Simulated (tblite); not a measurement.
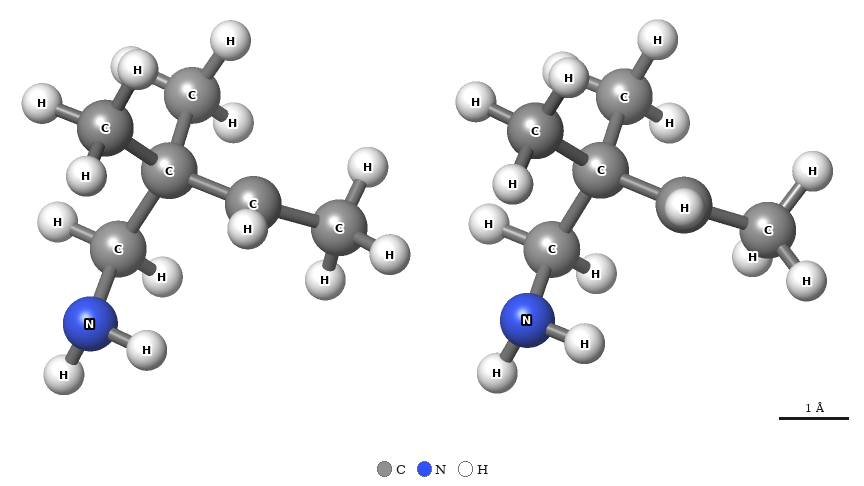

Two geometries of C6H14N (multiplicity 2), drawn at one scale. One is the start of a relaxation, the other its converged end. The picture is a ball-and-stick view, seen face on.

Method: GFN2-xTB geometry optimisation, gas phase in tblite. 

Question: Which one is relaxed?

Answer: The right one is the relaxed one. An H atom moves most after the best rigid fit: 0.48 Å. Largest moves by element: H 0.48 Å, N 0.12 Å, C 0.06 Å. Some distances before and after: C–C 1.502 → 1.480 Å, C–C 1.552 → 1.531 Å, C–H 1.095 → 1.076 Å, H–N 1.029 → 1.016 Å. Among the angles between lasting bonds that change: N–C–H 108.1° → 113.2°, C–C–N 114.0° → 110.0°, H–C–H 110.3° → 106.9°. Groups turn about C–C by about 35°. After 97 geometry steps the energy has fallen by 2.95 kcal/mol.

Timing: the GFN2-xTB geometry optimisation behind this (21 atoms in its input) took 0.6 s (wall time) on one thread of Arm Neoverse V1, with a peak memory of 0.17 GiB. The host was shared with other jobs.
